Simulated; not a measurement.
# Which metal contacts honeycomb GaN? The Schottky-Mott estimate

If a metal and one layer of honeycomb GaN lined up by their vacuum levels alone, the barrier for electrons would be the work function less the affinity, and that for holes the ionisation energy less the work function. What does that give for common contact metals?

Set-up. Plane waves with PAW datasets (the program's set soft_2), PBE. Layers: cell and atoms relaxed with a dispersion term, band edges read against the vacuum level. Here the gap is 2.18 eV, the ionisation energy 5.29 eV and the affinity 3.11 eV. Metals: relaxed slabs of 7 layers at the tabulated experimental lattice constant, Fermi-Dirac smearing of 0.1 eV, Ni with spin. Labels allow 0.1 eV either way.

What came out:

```
   metal  work function (eV)  barrier for electrons (eV)  barrier for holes (eV)           by the rule
Sc(0001)                3.59                        0.48                    1.70     favours electrons
 Al(111)                4.03                        0.92                    1.26     favours electrons
Hf(0001)                4.33                        1.22                    0.96         favours holes
Ti(0001)                4.37                        1.26                    0.92         favours holes
 Ag(111)                4.49                        1.38                    0.80         favours holes
 Mo(110)                4.56                        1.45                    0.73         favours holes
 Cu(111)                4.82                        1.71                    0.47         favours holes
  W(110)                4.84                        1.73                    0.45         favours holes
Ru(0001)                5.01                        1.90                    0.28         favours holes
 Ni(111)                5.06                        1.95                    0.23         favours holes
 Pd(111)                5.24                        2.13                    0.05   at the valence edge
 Au(111)                5.27                        2.16                    0.02   at the valence edge
 Pt(111)                5.71                        2.60                   −0.42  no barrier for holes
```

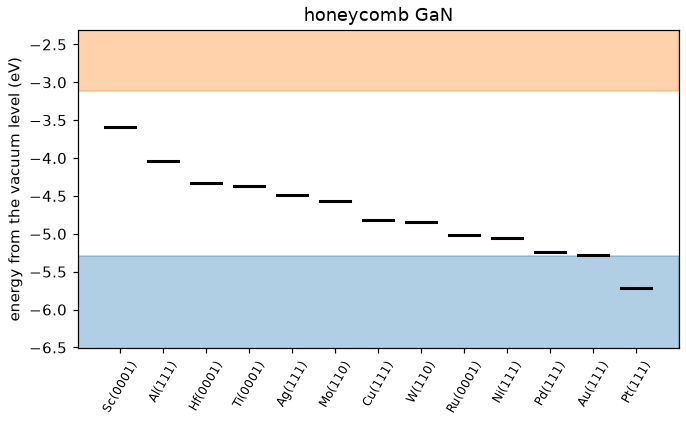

Fermi levels of the metals (black) against the layer's valence band (blue) and conduction band (orange).

**Answer.** By the rule the Fermi level lies over the conduction edge for 0, inside the gap for 12 and under the valence edge for 1 of the 13 metals. The middle of the gap lies 4.20 eV under the vacuum level: metals with a smaller work function favour electrons, those with a larger one holes. Worked for Cu(111): 4.82 − 3.11 = 1.71 eV and 5.29 − 4.82 = 0.47 eV, which add up to the gap, 2.18 eV.

Caveats: This is the limit without any interaction. A real contact lowers the metal's work function by compressing its electron tail, moves charge and can pin the Fermi level, so barriers at bonded contacts depend far less on the metal; van der Waals contacts come nearer to the rule. The layer is built from a prototype, and its stability was not tested. PBE gaps usually lie under quasiparticle gaps, which makes the two barriers together too small, and a missing barrier can be an artefact of that. Spin-orbit coupling is left out. The table is a selection: not every member that was run is listed.

Measured cost of this study's runs, whether or not they are used above, on shared hosts:

| run | level | formula | atoms | k-mesh | cutoff | hardware | runs | wall time |
| --- | --- | --- | --- | --- | --- | --- | --- | --- |
| cell relaxation | PBE-D3(BJ) | GaN | 2 | 12×12×1 | 420 eV | 2 threads of Arm Neoverse V2 | 1 | 11 s |
| SCF, bands and DOS | PBE-D3(BJ) | GaN | 2 | 18×18×1 | 420 eV | 2 threads of Arm Neoverse V2 | 1 | 5.6 s |
| SCF and bands | PBE-D3(BJ) | GaN | 2 | 18×18×1 | 420 eV | 2 threads of Arm Neoverse V2 | 2 | 6.2 s each |
| SCF | PBE | Sc | 7 | 14×14×1 | 420 eV to 1350 eV | 2 threads of Intel Xeon 6975P-C (Granite Rapids) | 3 | 40 s to 3.2 min each |
| SCF | LDA | Sc | 7 | 14×14×1 | 420 eV to 1061.2 eV | 2 threads of Intel Xeon 6975P-C (Granite Rapids) | 2 | 42 s to 3.1 min each |
| SCF | PBEsol | Sc | 7 | 14×14×1 | 420 eV | 2 threads of Intel Xeon 6975P-C (Granite Rapids) | 1 | 42 s |
| SCF | RPBE | Sc | 7 | 14×14×1 | 420 eV | 2 threads of Intel Xeon 6975P-C (Granite Rapids) | 1 | 43 s |
| SCF | r2SCAN | Sc | 7 | 14×14×1 | 500 eV | 2 threads of Intel Xeon 6975P-C (Granite Rapids) | 1 | 67 s |
| relaxation of atoms | PBE | Sc | 7 | 14×14×1 | 420 eV | 2 threads of Intel Xeon 6975P-C (Granite Rapids) | 1 | 50 s |
| SCF | PBE | Al | 7 | 16×16×1 | 420 eV to 570 eV | 2 threads of Arm Neoverse V2 | 3 | 8.6 to 12 s each |
| SCF | LDA | Al | 7 | 16×16×1 | 420 eV to 598.7 eV | 2 threads of Arm Neoverse V2 | 2 | 8.1 to 12 s each |
| SCF | PBEsol | Al | 7 | 16×16×1 | 420 eV | 2 threads of Arm Neoverse V2 | 1 | 7.6 s |
| SCF | RPBE | Al | 7 | 16×16×1 | 420 eV | 2 threads of Arm Neoverse V2 | 1 | 7.6 s |
| SCF | r2SCAN | Al | 7 | 16×16×1 | 500 eV | 2 threads of Arm Neoverse V2 | 1 | 16 s |
| relaxation of atoms | PBE | Al | 7 | 16×16×1 | 420 eV | 2 threads of Arm Neoverse V2 | 1 | 13 s |
| SCF | PBE | Hf | 7 | 15×15×1 | 420 eV to 1230 eV | 4 threads of Intel Xeon 6975P-C (Granite Rapids) | 3 | 51 s to 2.9 min each |
| SCF | LDA | Hf | 7 | 15×15×1 | 420 eV to 789.1 eV | 4 threads of Intel Xeon 6975P-C (Granite Rapids) | 2 | 45 to 48 s each |
| SCF | PBEsol | Hf | 7 | 15×15×1 | 420 eV | 4 threads of Intel Xeon 6975P-C (Granite Rapids) | 1 | 49 s |
| SCF | RPBE | Hf | 7 | 15×15×1 | 420 eV | 4 threads of Intel Xeon 6975P-C (Granite Rapids) | 1 | 49 s |
| SCF | r2SCAN | Hf | 7 | 15×15×1 | 500 eV | 4 threads of Intel Xeon 6975P-C (Granite Rapids) | 1 | 85 s |
| relaxation of atoms | PBE | Hf | 7 | 15×15×1 | 420 eV | 4 threads of Intel Xeon 6975P-C (Granite Rapids) | 1 | 2.8 min |
| SCF | PBE, spin-orbit | Hf | 7 | 15×15×1 | 420 eV | 4 threads of Intel Xeon 6975P-C (Granite Rapids) | 1 | 5.3 min |
| SCF | PBE | Ti | 7 | 16×16×1 | 420 eV to 1230 eV | 2 threads of Arm Neoverse N1 | 3 | 63 s to 7.6 min each |
| SCF | LDA | Ti | 7 | 16×16×1 | 420 eV to 1142.9 eV | 2 threads of Arm Neoverse N1 | 2 | 63 s to 6.5 min each |
| SCF | PBEsol | Ti | 7 | 16×16×1 | 420 eV | 2 threads of Arm Neoverse N1 | 1 | 62 s |
| SCF | RPBE | Ti | 7 | 16×16×1 | 420 eV | 2 threads of Arm Neoverse N1 | 1 | 60 s |
| SCF | r2SCAN | Ti | 7 | 16×16×1 | 500 eV | 2 threads of Arm Neoverse N1 | 1 | 2.1 min |
| relaxation of atoms | PBE | Ti | 7 | 16×16×1 | 420 eV | 2 threads of Arm Neoverse N1 | 1 | 3.1 min |
| SCF | PBE | various | 7 | 16×16×1 to 18×18×1 | 420 eV to 1800 eV | 4 threads of Arm Neoverse N1 | 24 | 37 s to 23 min each |
| SCF | LDA | various | 7 | 16×16×1 to 18×18×1 | 420 eV to 1251.7 eV | 4 threads of Arm Neoverse N1 | 16 | 36 s to 5.9 min each |
| SCF | PBEsol | various | 7 | 16×16×1 to 18×18×1 | 420 eV | 4 threads of Arm Neoverse N1 | 8 | 37 s to 1.7 min each |
| SCF | RPBE | various | 7 | 16×16×1 to 18×18×1 | 420 eV | 4 threads of Arm Neoverse N1 | 8 | 36 s to 1.7 min each |
| SCF | r2SCAN | various | 7 | 16×16×1 to 18×18×1 | 500 eV | 4 threads of Arm Neoverse N1 | 8 | 73 s to 3.1 min each |
| relaxation of atoms | PBE | various | 7 | 16×16×1 to 18×18×1 | 420 eV | 4 threads of Arm Neoverse N1 | 8 | 82 s to 4.4 min each |
| SCF | PBE, spin-orbit | various | 7 | 16×16×1 to 17×17×1 | 420 eV | 4 threads of Arm Neoverse N1 | 7 | 4.8 to 13 min each |
| SCF | PBE, spin-polarised | Ni | 7 | 19×19×1 | 420 eV to 1400 eV | 4 threads of Arm Neoverse N1 | 2 | 2.9 to 15 min each |
| SCF | LDA, spin-polarised | Ni | 7 | 19×19×1 | 420 eV to 1333.4 eV | 4 threads of Arm Neoverse N1 | 2 | 3.7 to 14 min each |
| SCF | PBEsol, spin-polarised | Ni | 7 | 19×19×1 | 420 eV | 4 threads of Arm Neoverse N1 | 1 | 2.9 min |
| SCF | RPBE, spin-polarised | Ni | 7 | 19×19×1 | 420 eV | 4 threads of Arm Neoverse N1 | 1 | 2.8 min |
| SCF | r2SCAN, spin-polarised | Ni | 7 | 19×19×1 | 500 eV | 4 threads of Arm Neoverse N1 | 1 | 34 min |
| relaxation of atoms | PBE, spin-polarised | Ni | 7 | 19×19×1 | 420 eV | 4 threads of Arm Neoverse N1 | 1 | 4.9 min |

[Logs are printed without paths, hosts, clocks, repeated set-up lines and the standing remarks that a program may print on its own settings, such as how far it seeks lower states.]
